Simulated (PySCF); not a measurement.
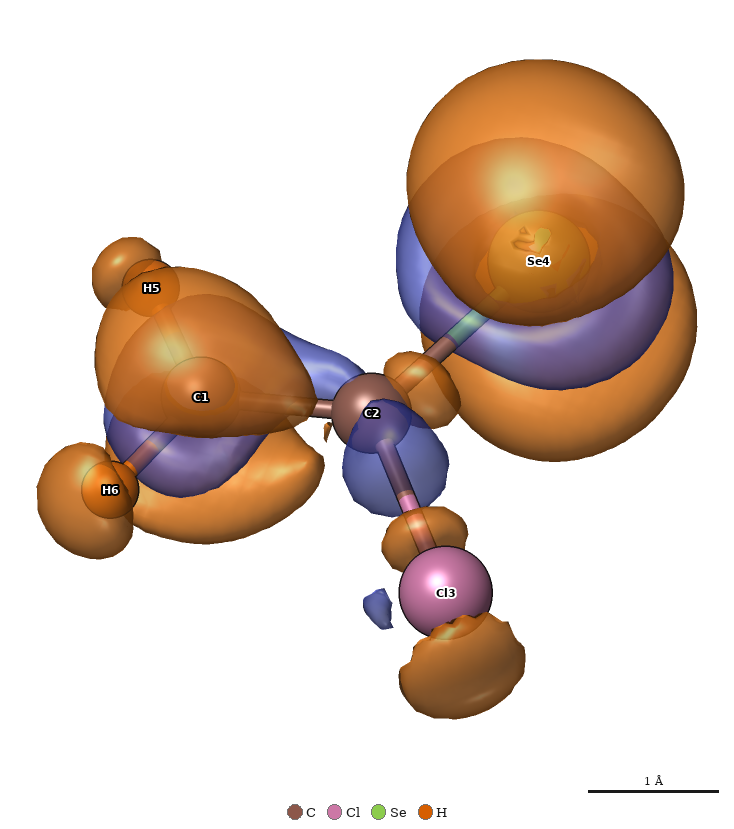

*C$_{2}$H$_{2}$ClSe, charge −1, SMILES `C=C(Cl)[Se-]`. Fukui function f⁻ = ρ(N) − ρ(N−1) at fixed geometry, surfaces at ±0.02 e/Å³ (orange positive, blue negative).*

PySCF calculation, B3LYP/def2-SVPD, gas phase; geometry: GFN2-xTB. No frequency check shows the geometry to be a minimum.

Geometry (Å), atoms numbered from 1:

```
C1       0.8866   -1.7499    0.0000
C2       0.5297   -0.4722    0.0000
Cl3      1.8069    0.7169    0.0000
Se4     -1.2136    0.1682    0.0000
H5       0.1272   -2.5117    0.0000
H6       1.9186   -2.0612    0.0000
```

Question: On which atoms does the density change most on removal of an electron?

Answer: f⁻ (Hirshfeld-condensed) is largest on Se4 (0.59); the vertical detachment energy is 2.53 eV. Condensed values hint at sites of electrophilic attack but needn't mark the atom that reacts. Orbital relaxation makes it negative in places (0.18 e in all).

```
atom     f⁻  charge
  C1  +0.14   −0.19
  C2  +0.03   −0.04
 Cl3  +0.12   −0.18
 Se4  +0.59   −0.60
  H5  +0.05   +0.01
  H6  +0.07   −0.01
```

Cost: the PySCF run behind this (6 atoms in its input) took 3.5 min (wall time) on one thread of Arm Neoverse V2. The host was shared, so the time is rough.
